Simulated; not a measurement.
# λ, α²F and ρ(T) of LiMg in the Bh ordering, part 3 of 4

Each step names its level of theory.

So far, coupling constant λ: step 5 (coupling and resistivity: q 2×2×1, k 6×6×3, scattering …) 0.416; step 6 (k-mesh 9×9×4, q mesh 3×3×1, other occupations) 0.403. Also resistivity at 300 K (μΩ cm): step 5 9.75; step 6 9.50.

The structure was built from a prototype and need not be the compound's stable phase.

## (7) Coupling and resistivity: finite displacements, step 0.01 Å

Level of this step: DFT PBEsol, scalar-relativistic, plane waves, PAW.

Finite displacements in a supercell are the other road to force constants and couplings; here with the base functional.

input.yaml

```yaml
crystal:
  lattice:
    - [3.1045372305, 2.8385e-06, 0.0]
    - [-1.5522710735, 2.6886066894, 0.0]
    - [0.0, 0.0, 5.0401045859]
  atoms:
    - { symbol: Li, position: [0.3333333333, 0.6666666667, 0.25] }
    - { symbol: Mg, position: [0.6666666667, 0.3333333333, 0.75] }
kpoints:
  mp_grid: { grid: [6, 6, 3] }
hamiltonian:
  xc: pbesol
scf:
  occupations: { method: methfessel_paxton, width: 0.2 }
output:
  eigenvalues: true
phonons:
  method: fd
  supercell: [2, 2, 1]
  temperatures: { t_max: 1000, t_step: 50 }
  qpath:
    path:
      - [[0.0, 0.0, 0.0], [0.5, 0.0, 0.0], [0.33333333, 0.33333333, 0.0], [0.0, 0.0, 0.0], [0.0, 0.0, 0.5], [0.5, 0.0, 0.5], [0.33333333, 0.33333333, 0.5], [0.0, 0.0, 0.5]]
      - [[0.5, 0.0, 0.5], [0.5, 0.0, 0.0]]
      - [[0.33333333, 0.33333333, 0.5], [0.33333333, 0.33333333, 0.0]]
    npoints: 10
  electrical_resistivity:
    mesh: [12, 12, 8]
    temperatures: [20.0, 50.0, 77.0, 100.0, 150.0, 200.0, 300.0, 400.0, 600.0, 800.0]
  electron_occupations: "off"
  amplitude: 0.01
```

Command:

```bash
$ dft run input.yaml --threads 4 --pin off --max-ram 8192MiB --backend cpu --events-out ev --progress --plain --runs-dir out
```

Numbers of over 12 decimals in the logs are rounded to 6 here.

Output:

```text
[...]
Crystal: 8 atoms, lattice volume = 168.277 Å³
Basis set: ecut = 420 eV, 3335 PW (Γ), exchange–correlation on 90×90×72 points (8 copies of the dense FFT grid, shifted against one another)
Bands: 44, of which v1, the nominal top of the filled ones, is band 26 counted from 1 (25 counted from 0)
Symmetry: 48 space group operations
k-points: 6 of 27 (time reversal used)
[...]
SCF iter   1: F=—  HF=-8460.625244 eV  |F-HF|=—  |Δ(HF+E_count)|=         —  Δρ=3.97e-8  dr2=5.77e-12  ethr=1.92e-11  ⟨swp⟩=3.0  Hψ=679  notcnv=0
[...]
SCF iter   2: F=-8460.625244 eV  HF=-8460.625244 eV  |F-HF|=5.46e-12  |Δ(HF+E_count)|=  3.64e-12  S|Δr|=    0.00e0  Δρ=1.58e-8  dr2=9.65e-13  ethr=1.00e-12  ⟨swp⟩=4.2  Hψ=515  notcnv=0
SCF 1 converged in 2 iterations: F = -8460.625244 eV  dr2 = 9.65e-13
[...]
Symmetry: 1 space group operations
k-points: 14 of 27 (time reversal used)
[...]
SCF iter   6: F=-8460.625164 eV  HF=-8460.625164 eV  |F-HF|=1.82e-12  |Δ(HF+E_count)|=  2.18e-11  S|Δr|=    0.00e0  Δρ=6.92e-8  dr2=1.21e-11  ethr=1.00e-12  ⟨swp⟩=4.0  Hψ=1508  notcnv=0
SCF 2 converged in 6 iterations: F = -8460.625164 eV  dr2 = 1.21e-11
[...]
SCF iter   6: F=-8460.625101 eV  HF=-8460.625101 eV  |F-HF|=1.82e-12  |Δ(HF+E_count)|=  1.27e-11  S|Δr|=    0.00e0  Δρ=4.69e-8  dr2=6.78e-12  ethr=1.00e-12  ⟨swp⟩=4.0  Hψ=1503  notcnv=0
SCF 3 converged in 6 iterations: F = -8460.625101 eV  dr2 = 6.78e-12
[...]
Crystal: 2 atoms, lattice volume = 42.069 Å³
Basis set: ecut = 420 eV, 833 PW (Γ), exchange–correlation on 48×48×72 points (8 copies of the dense FFT grid, shifted against one another)
Bands: 11, of which v1, the nominal top of the filled ones, is band 7 counted from 1 (6 counted from 0)
Symmetry: 12 space group operations
k-points: 14 of 108 (time reversal used)
[...]
SCF iter   1: F=—  HF=-2115.157652 eV  |F-HF|=—  |Δ(HF+E_count)|=         —  Δρ=1.91e-3  dr2=8.93e-4  ethr=1.77e-3  ⟨swp⟩=5.0  Hψ=847  notcnv=0
[...]
SCF iter   6: F=-2115.156311 eV  HF=-2115.156311 eV  |F-HF|=2.12e-10  |Δ(HF+E_count)|=  6.00e-11  S|Δr|=    0.00e0  Δρ=4.97e-7  dr2=2.88e-10  ethr=7.69e-12  ⟨swp⟩=2.6  Hψ=314  notcnv=0
SCF 4 converged in 6 iterations: F = -2115.156311 eV  dr2 = 2.88e-10
[...]
SCF converged after 2 iterations
[...]
Free energy (F): -8460.625244 eV
[...]
Internal energy: -8460.598917 eV  (E = F + TS)
E sigma→0 (E₀):  -8460.618662 eV
Entropy (-TS):   -0.026326 eV (-3.291 meV/atom)
Fermi energy:    3.865511 eV
[...]
--- Band table (eV; the first three rows and the last of 6) ---
  k-point 0: bands = [... 22 lower, 2.2766, 2.2766, 2.6820, 2.8261, 2.8261, 2.8261, 4.6699, 7.1351, ... 14 higher]
  k-point 1: bands = [... 22 lower, 2.7546, 2.7546, 2.7546, 3.1099, 3.1099, 3.1099, 4.9094, 4.9094, ... 14 higher]
  k-point 2: bands = [... 22 lower, 1.5108, 1.5108, 3.2254, 4.5309, 4.5309, 4.8503, 5.0140, 5.3751, ... 14 higher]
  k-point 5: bands = [... 22 lower, -0.2090, 2.3270, 2.3270, 2.3270, 4.2556, 4.3423, 4.7917, 6.4353, ... 14 higher]
--- Phonons: 2 displaced members + reference (amplitude 0.01 Å, Σ member SCF iterations 12) ---
  symmetry images taken by strict's conditions (phonons.symmetry_images: auto; settled by the scattering of the electrons by the phonons, which is asked for)
  ASR residual: 3.657e-4 → 0.000e0 eV/Å²; symmetrization residual: 4.464e-5 eV/Å²
  largest component of a force at the reference: 1.0e-18 eV/Å
  ASR residual per site (eV/Å²): 3.66e-4 6.45e-5
  Γ frequencies (cm⁻¹): 0.00 0.00 0.00 146.42 146.42 313.22
[...]
--- Electrical resistivity: potentials and phonons of a 2×2×1 supercell ---
[...]
at the Fermi level of each mesh (of a tensor a third of its trace):
[...]
12×12×8                     0.4537              6.4716    0.4162    0.3748          18.653
          6×6×4                     0.3329              5.1871    0.2861    0.2699          20.882
  resistivity on the deck's mesh, µΩ·cm:
[...]
20.00     7.4343e-3              no     8.2693e-3     8.2692e-3     5.7644e-3       2.6895e-2         1.0453e-2
     50.00     3.2507e-1              no     3.2820e-1     3.2820e-1     3.1881e-1       4.8408e-1         3.6928e-1
     77.00      1.0705e0              no      1.0514e0      1.0514e0      1.1086e0        1.3383e0          1.1850e0
    100.00      1.9098e0              no      1.8591e0      1.8591e0      2.0110e0        2.2189e0          2.0966e0
    150.00      3.9287e0              no      3.7858e0      3.7858e0      4.2145e0        4.2473e0          4.2891e0
    200.00      5.9319e0              no      5.6865e0      5.6864e0      6.4227e0        6.2540e0          6.4676e0
    300.00      9.7488e0              no      9.3055e0      9.3055e0      1.0635e1        1.0134e1          1.0624e1
    400.00      1.3429e1              no      1.2801e1      1.2801e1      1.4686e1        1.3919e1          1.4638e1
    600.00      2.0643e1              no      1.9660e1      1.9660e1      2.2610e1        2.1388e1          2.2522e1
    800.00      2.7744e1              no      2.6402e1      2.6402e1      3.0429e1        2.8781e1          3.0316e1
[...]
vibrations of 4 cells: unjudged by the run; compare a larger repeat
[...]
```

Elapsed: 14 s, on 4 threads of Arm Neoverse V2, shared host; peak memory 0.5 GiB.

This step gave:

```yaml
zero_point_energy: 0.07652 eV/cell
highest_frequency_solved_or_plainly_interpolated: 313.2 cm⁻¹
debye_temperature_second_moment: 403 K
resistivity_at_300_k: 9.749 μΩ cm, mean of the axes
coupling_constant_lambda: 0.4162
density_of_states_at_the_fermi_level: 0.4537 states/eV a spin and cell
log_mean_phonon_energy_omega_log: 18.65 meV
transport_coupling_constant_lambda_tr: 0.3912, 0.3912, 0.3421 (xx, yy, zz)
drude_plasma_energy: 6.737, 6.737, 5.906 eV (xx, yy, zz)
resistivity_times_mean_free_path: 9.889, 9.889, 13.12 × 10⁻¹⁶ Ω m² (xx, yy, zz)
second_moment_phonon_energy_omega: 22.99 meV, from the broadened α²F curve
coupling_lambda_by_branch: 0.0977, 0.0925, 0.0699, 0.0657, 0.0527, 0.0376 (branches by rank of frequency)
```

Some points of the scattering mesh along the symmetry lines, up to three branches each (those of largest λ), at most 39 rows; the frequencies are those of the scattering step, which can differ from the solved and plainly interpolated ones; single rows converge slowly. Mode couplings:

```
    q1      q2     q3  branch  ħω (meV)     λ_q  half width (meV)
0.3333       0      0       1     12.38   0.202            0.0442
0.3333       0      0       2     13.55    0.06            0.0157
0.3333       0      0       4     28.04   0.111             0.124
0.3333  0.3333      0       3      28.6  0.0562            0.0655
0.3333  0.3333      0       4     32.98  0.0564            0.0875
0.3333  0.3333      0       5     34.81  0.0555            0.0959
     0       0  0.125       1      2.93   0.439           0.00536
     0       0  0.125       2      2.93   0.439           0.00536
     0       0  0.125       3      6.26   0.377             0.021
0.0833       0    0.5       3     16.69   0.238            0.0944
0.0833       0    0.5       4     18.25   0.218             0.103
0.0833       0    0.5       5     18.29   0.133            0.0633
0.4167       0    0.5       1      18.2  0.0979            0.0462
0.4167       0    0.5       4     31.65  0.0672             0.096
0.4167       0    0.5       6     36.42  0.0368            0.0696
  0.25    0.25    0.5       1     18.19   0.118            0.0559
  0.25    0.25    0.5       2     23.85  0.0485            0.0393
  0.25    0.25    0.5       6     35.79  0.0539            0.0985
   0.5       0  0.375       1      17.9  0.0963             0.044
   0.5       0  0.375       4     32.69  0.0547            0.0833
   0.5       0  0.375       6     37.47  0.0397            0.0795
0.3333  0.3333    0.5       1     18.18  0.0925            0.0436
0.3333  0.3333    0.5       2      28.6  0.0415            0.0484
0.3333  0.3333    0.5       3      28.6  0.0415            0.0484
0.3333  0.3333      0       3      28.6  0.0562            0.0655
0.3333  0.3333      0       4     32.98  0.0564            0.0875
0.3333  0.3333      0       5     34.81  0.0555            0.0959
```

By its own test the run is not converged in the mesh. λ = 0.416 and 9.75 μΩ cm at 300 K, against 0.416 and 9.75 in the run with q 2×2×1, k 6×6×3, scattering 12×12×8 (+0.0 % and +0.0 %). By the run's own test λ moves by 31 % between its two finest scattering meshes.

## (8) Electron–phonon run: D4 dispersion

A dispersion correction changes the cell and the soft modes.

This step: DFT PBEsol+D4, scalar-relativistic, plane waves, PAW.

Changes to input.yaml since step 7:

```diff
@@ -2,5 +2,5 @@
   lattice:
-    - [3.1045372305, 2.8385e-06, 0.0]
-    - [-1.5522710735, 2.6886066894, 0.0]
-    - [0.0, 0.0, 5.0401045859]
+    - [3.0971769857, 2.8318e-06, 0.0]
+    - [-1.5485909452, 2.6822325338, 0.0]
+    - [0.0, 0.0, 5.0235422733]
   atoms:
@@ -12,2 +12,3 @@
   xc: pbesol
+  dispersion: d4
 scf:
@@ -17,4 +18,4 @@
 phonons:
-  method: fd
-  supercell: [2, 2, 1]
+  method: dfpt
+  qmesh: [2, 2, 1]
   temperatures: { t_max: 1000, t_step: 50 }
@@ -30,2 +31 @@
   electron_occupations: "off"
-  amplitude: 0.01
```

Output:

```text
[...]
Crystal: 2 atoms, lattice volume = 41.732 Å³
Basis set: ecut = 420 eV, 785 PW (Γ), exchange–correlation on 48×48×72 points (8 copies of the dense FFT grid, shifted against one another)
Bands: 11, of which v1, the nominal top of the filled ones, is band 7 counted from 1 (6 counted from 0)
Symmetry: 12 space group operations
k-points: 14 of 108 (time reversal used)
[...]
SCF iter   1: F=—  HF=-2115.209784 eV  |F-HF|=—  |Δ(HF+E_count)|=         —  Δρ=1.94e-3  dr2=9.13e-4  ethr=1.77e-3  ⟨swp⟩=5.0  Hψ=853  notcnv=0
[...]
SCF iter   7: F=-2115.208425 eV  HF=-2115.208425 eV  |F-HF|=0.00e0  |Δ(HF+E_count)|=  1.32e-11  S|Δr|=    0.00e0  Δρ=2.86e-8  dr2=2.37e-13  ethr=1.00e-12  ⟨swp⟩=5.1  Hψ=613  notcnv=0
SCF 1 converged in 7 iterations: F = -2115.208425 eV  dr2 = 2.37e-13
[...]
SCF iter   1: F=—  HF=-2115.209784 eV  |F-HF|=—  |Δ(HF+E_count)|=         —  Δρ=1.94e-3  dr2=9.13e-4  ethr=1.77e-3  ⟨swp⟩=5.0  Hψ=853  notcnv=0
[...]
SCF iter   7: F=-2115.208425 eV  HF=-2115.208425 eV  |F-HF|=4.55e-13  |Δ(HF+E_count)|=  1.32e-11  S|Δr|=    0.00e0  Δρ=2.86e-8  dr2=2.36e-13  ethr=1.00e-12  ⟨swp⟩=2.8  Hψ=317  notcnv=0
SCF 2 converged in 7 iterations: F = -2115.208425 eV  dr2 = 2.36e-13
[...]
SCF converged after 7 iterations
[...]
Free energy (F): -2115.208425 eV
[...]
Internal energy: -2115.201871 eV  (E = F + TS)
E sigma→0 (E₀):  -2115.206787 eV
Entropy (-TS):   -0.006554 eV (-3.277 meV/atom)
Fermi energy:    3.911080 eV
[...]
--- Band table (eV; the first three rows and the last of 14) ---
  k-point 0: bands = [... 3 lower, -38.8719, -38.8719, -2.1911, 2.7265, 4.7372, 15.2212, 15.2212, 17.0201]
  k-point 1: bands = [... 3 lower, -38.8719, -38.8719, -1.8584, 0.9807, 7.8134, 13.1645, 15.7856, 15.7856]
  k-point 2: bands = [... 3 lower, -38.8806, -38.8741, -1.6430, 3.2722, 5.0808, 11.2680, 13.4657, 15.1094]
  k-point 13: bands = [... 3 lower, -38.8961, -38.8854, 4.3035, 4.3887, 4.8457, 6.4912, 7.0674, 8.4339]
[...]
ASR residual: 3.589e-5 → 0.000e0 eV/Å²; symmetrization residual: 1.270e-7 eV/Å²
  pairwise dispersion correction: d4 (s6 = 1.0, s8 = 1.71885698, s9 = 1.0, a1 = 0.47901421, a2_bohr = 5.96771589), with the weights of each atom's references fixed at the reference crystal's, and the forces and stress that the weights' published response gives there kept as a pressure on the atom's counted neighbours (hamiltonian.dispersion)
  ASR residual per site (eV/Å²): 1.05e-6 3.59e-5
  Γ frequencies (cm⁻¹): 0.00 0.00 0.00 147.71 147.71 317.30
--- Phonons (arbitrary-q DFPT): 2 irreducible q on the 2×2×1 mesh ---
[...]
interpolated dispersion: 93 rows × 6 modes
[...]
--- Electrical resistivity: potentials and phonons of a 2×2×1 supercell ---
[...]
at the Fermi level of each mesh (of a tensor a third of its trace):
[...]
12×12×8                     0.4532              6.4869    0.4145    0.3748          18.764
          6×6×4                     0.3324              5.2050    0.2845    0.2693          21.026
  resistivity on the deck's mesh, µΩ·cm:
[...]
20.00     7.1286e-3              no     7.9494e-3     7.9494e-3     5.4870e-3       2.6496e-2         1.0048e-2
     50.00     3.1735e-1              no     3.2182e-1     3.2182e-1     3.0839e-1       4.7697e-1         3.5959e-1
     77.00      1.0512e0              no      1.0366e0      1.0366e0      1.0804e0        1.3219e0          1.1597e0
    100.00      1.8811e0              no      1.8382e0      1.8382e0      1.9669e0        2.1952e0          2.0573e0
    150.00      3.8850e0              no      3.7572e0      3.7571e0      4.1406e0        4.2111e0          4.2236e0
    200.00      5.8772e0              no      5.6536e0      5.6536e0      6.3244e0        6.2079e0          6.3803e0
    300.00      9.6739e0              no      9.2649e0      9.2649e0      1.0492e1        1.0069e1          1.0496e1
    400.00      1.3333e1              no      1.2751e1      1.2751e1      1.4497e1        1.3835e1          1.4469e1
    600.00      2.0499e1              no      1.9586e1      1.9586e1      2.2323e1        2.1262e1          2.2268e1
    800.00      2.7544e1              no      2.6297e1      2.6297e1      3.0039e1        2.8606e1          2.9968e1
[...]
vibrations of 4 cells: unjudged by the run; compare a larger repeat
[...]
```

Wall time 15 s (4 threads); peak memory 0.49 GiB; 53 s of CPU time.

This step gave:

| Quantity | Value |
| --- | --- |
| volume per atom | 20.87 Å³ |
| zero point energy | 0.07727 eV/cell |
| highest frequency, solved or plainly interpolated | 317.3 cm⁻¹ |
| Debye temperature (second moment) | 407 K |
| resistivity at 300 K | 9.674 μΩ cm, mean of the axes |
| coupling constant λ | 0.4145 |
| density of states at the Fermi level | 0.4532 states/eV a spin and cell |
| log mean phonon energy ħω_log | 18.76 meV |
| transport coupling constant λ_tr | 0.3917, 0.3917, 0.3408 (xx, yy, zz) |
| Drude plasma energy | 6.749, 6.749, 5.927 eV (xx, yy, zz) |
| resistivity times mean free path | 9.843, 9.843, 13.03 × 10⁻¹⁶ Ω m² (xx, yy, zz) |
| second-moment phonon energy ħω₂ | 23.16 meV, from the broadened α²F curve |
| coupling λ by branch | 0.0982, 0.0916, 0.0698, 0.0654, 0.053, 0.0364 (branches by rank of frequency) |

The Eliashberg function α²F has structure finer than the step of the table below, so its rows give means over 2.5 meV, whole bins alone (the curve runs from 0.154 to 39.2 meV). Peaks (meV: height): α²F 18.29: 0.584, 32.12: 0.288, 36.42: 0.496; α²F tr 18.29: 0.554, 32.12: 0.234, 36.42: 0.637.

Table of Eliashberg function α²F by phonon energy; means over each step:

| phonon energy (meV) | α²F | α²F tr |
| --- | --- | --- |
| 2.5 | 0.00146 | 7.2e-4 |
| 5.0 | 0.0122 | 0.00785 |
| 7.5 | 0.0290 | 0.0245 |
| 10.0 | 0.0480 | 0.0419 |
| 12.5 | 0.0703 | 0.0598 |
| 15.0 | 0.124 | 0.108 |
| 17.5 | 0.309 | 0.273 |
| 20.0 | 0.109 | 0.108 |
| 22.5 | 0.0972 | 0.101 |
| 25.0 | 0.105 | 0.110 |
| 27.5 | 0.123 | 0.121 |
| 30.0 | 0.143 | 0.128 |
| 32.5 | 0.170 | 0.142 |
| 35.0 | 0.176 | 0.166 |
| 37.5 | 0.237 | 0.232 |

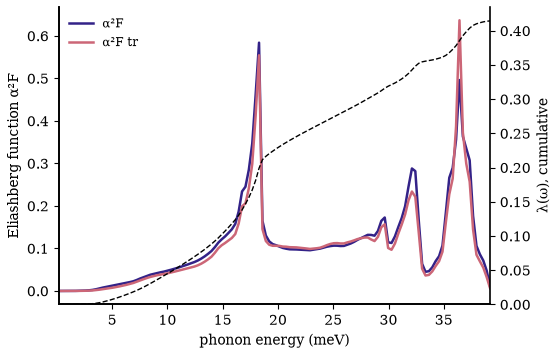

Eliashberg function α²F against phonon energy. The dashed line is the running λ.

By its own test the run is not converged in the mesh. λ = 0.414 and 9.67 μΩ cm at 300 K, against 0.416 and 9.75 in the run with q 2×2×1, k 6×6×3, scattering 12×12×8 (-0.4 % and -0.8 %). By the run's own test λ moves by 31 % between its two finest scattering meshes.

## (9) Resistivity: q 3×3×2, k 12×12×6, scattering 18×18×8

The next rung changes the q mesh, which sets the reach of the force constants and couplings; the k mesh of the density and its response; the scattering mesh, which samples the Fermi surface.

This step: DFT PBEsol, scalar-relativistic, plane waves, PAW.

Changes to input.yaml since step 8:

```diff
@@ -2,5 +2,5 @@
   lattice:
-    - [3.0971769857, 2.8318e-06, 0.0]
-    - [-1.5485909452, 2.6822325338, 0.0]
-    - [0.0, 0.0, 5.0235422733]
+    - [3.1045372305, 2.8385e-06, 0.0]
+    - [-1.5522710735, 2.6886066894, 0.0]
+    - [0.0, 0.0, 5.0401045859]
   atoms:
@@ -9,6 +9,5 @@
 kpoints:
-  mp_grid: { grid: [6, 6, 3] }
+  mp_grid: { grid: [12, 12, 6] }
 hamiltonian:
   xc: pbesol
-  dispersion: d4
 scf:
@@ -19,3 +18,3 @@
   method: dfpt
-  qmesh: [2, 2, 1]
+  qmesh: [3, 3, 2]
   temperatures: { t_max: 1000, t_step: 50 }
@@ -28,4 +27,3 @@
   electrical_resistivity:
-    mesh: [12, 12, 8]
+    mesh: [18, 18, 8]
     temperatures: [20.0, 50.0, 77.0, 100.0, 150.0, 200.0, 300.0, 400.0, 600.0, 800.0]
-  electron_occupations: "off"
```

Output:

```text
[...]
Crystal: 2 atoms, lattice volume = 42.069 Å³
Basis set: ecut = 420 eV, 833 PW (Γ), exchange–correlation on 48×48×72 points (8 copies of the dense FFT grid, shifted against one another)
Bands: 11, of which v1, the nominal top of the filled ones, is band 7 counted from 1 (6 counted from 0)
Symmetry: 12 space group operations
k-points: 76 of 864 (time reversal used)
[...]
400.00      1.3808e1              no      1.2394e1      1.2394e1      1.6635e1        1.4277e1          1.3849e1
    600.00      2.0897e1              no      1.8757e1      1.8757e1      2.5176e1        2.1654e1          2.1010e1
    800.00      2.7730e1              no      2.4892e1      2.4892e1      3.3406e1        2.8843e1          2.7948e1
[...]
vibrations of 18 cells: unjudged by the run; compare a larger repeat
[...]
[key lines of the parts left out:]
SCF converged after 8 iterations
Free energy (F): -2115.104283 eV
Fermi energy:    3.492371 eV
```

Wall time 2.4 min (4 threads); peak memory 1.6 GiB; 9.2 min of CPU time.

This step gave:

```
volume per atom                                   : 21.03 Å³
zero point energy                                 : 0.07493 eV/cell
highest frequency, solved or plainly interpolated : 313.2 cm⁻¹
Debye temperature (second moment)                 : 398 K
resistivity at 300 K                              : 10.11 μΩ cm, mean of the axes
coupling constant λ                               : 0.4341
density of states at the Fermi level              : 0.5024 states/eV a spin and cell
log mean phonon energy ħω_log                     : 17.4 meV
transport coupling constant λ_tr                  : 0.4402, 0.4402, 0.3964 (xx, yy, zz)
Drude plasma energy                               : 7.265, 7.265, 5.953 eV (xx, yy, zz)
resistivity times mean free path                  : 8.543, 8.543, 12.75 × 10⁻¹⁶ Ω m² (xx, yy, zz)
second-moment phonon energy ħω₂                   : 22.31 meV, from the broadened α²F curve
coupling λ by branch                              : 0.128, 0.0713, 0.076, 0.0617, 0.0553, 0.042 (branches by rank of frequency)
```

The self-energy step met imaginary modes, so this run fell back to plain Fourier phonons and is not comparable with runs that kept it. Some states were left unconverged by the eigensolver. By its own test the run is not converged in the mesh. λ = 0.434 and 10.1 μΩ cm at 300 K, against 0.403 and 9.50 in the run with q 3×3×1, k 9×9×4, scattering 12×12×8 (+7.7 % and +6.5 %). The run's own test puts 7 % between its two finest meshes on the component of the resistivity at 300 K that moves most, more than that change. By the run's own test λ moves by 23 % between its two finest scattering meshes.

(Part 3 of 4 ends here.)

[Logs are printed without paths, hosts, clocks, repeated set-up lines and the standing remarks that a program may print on its own settings, such as how far it seeks lower states.]

[Hosts, paths, dates, database ids (printed as entryN), source tags and the programs' standing remarks are cut or masked in the printed files.]
